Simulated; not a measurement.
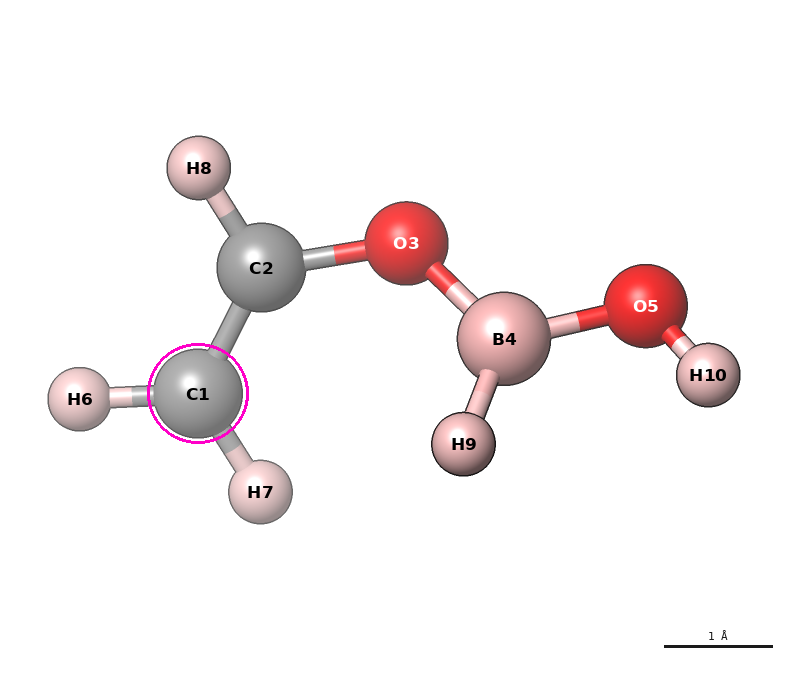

Orthographic view. Atoms fade into the background with distance from the viewer. The computed structure is the end point of a PBE-D4/def2-SVP optimisation. No frequency run is at hand to confirm it as a minimum.

> Which atoms are bonded to the circled atom?

The circled atom is C1; it is bonded to C2, H6, H7.

> What is the shortest path along bonds from the circled atom to B4?

C1–C2–O3–B4, 3 bonds; through space the two are 3.03 Å apart.

> Which two atoms are farthest apart in space?

H6 and H10, 5.96 Å.

Time and hardware: the run behind this (10 atoms in its input) took 20 s of wall time on 2 threads of Arm Neoverse V2. The host was shared, so the time is rough. The program was a development build.
